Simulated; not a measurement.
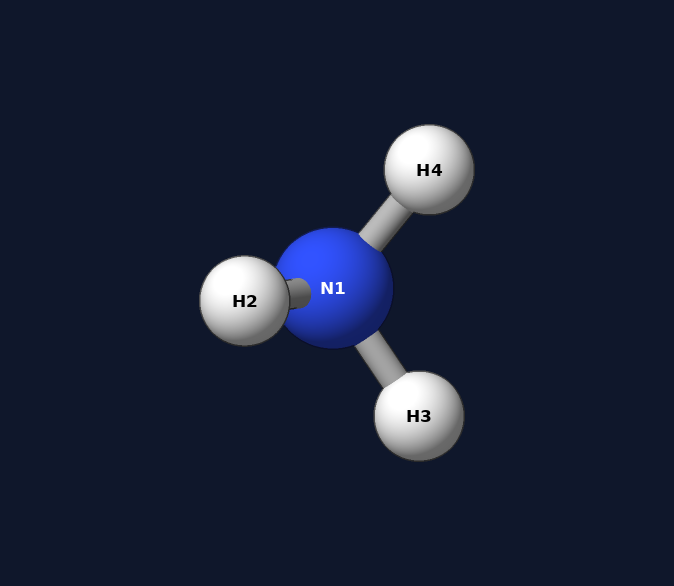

The questions are on Mulliken charges. The computed structure is the end point of a PBE0-D4/def2-TZVP optimisation. Properties computed with RKS PBE0-D4/def2-TZVP.

List the Mulliken charges.

```json
{"atom": "N1", "value (e)": "−0.70"}
{"atom": "H2", "value (e)": "0.23"}
{"atom": "H3", "value (e)": "0.23"}
{"atom": "H4", "value (e)": "0.23"}
```

Mulliken values depend strongly on the basis set and can even reverse the polarity of a bond.

Timing: the PBE0-D4/def2-TZVP relaxation behind this (4 atoms in its input) took 0.6 s (wall time) on 8 threads of Arm Neoverse V1. The host was shared, so the time is rough. The program was a development build.
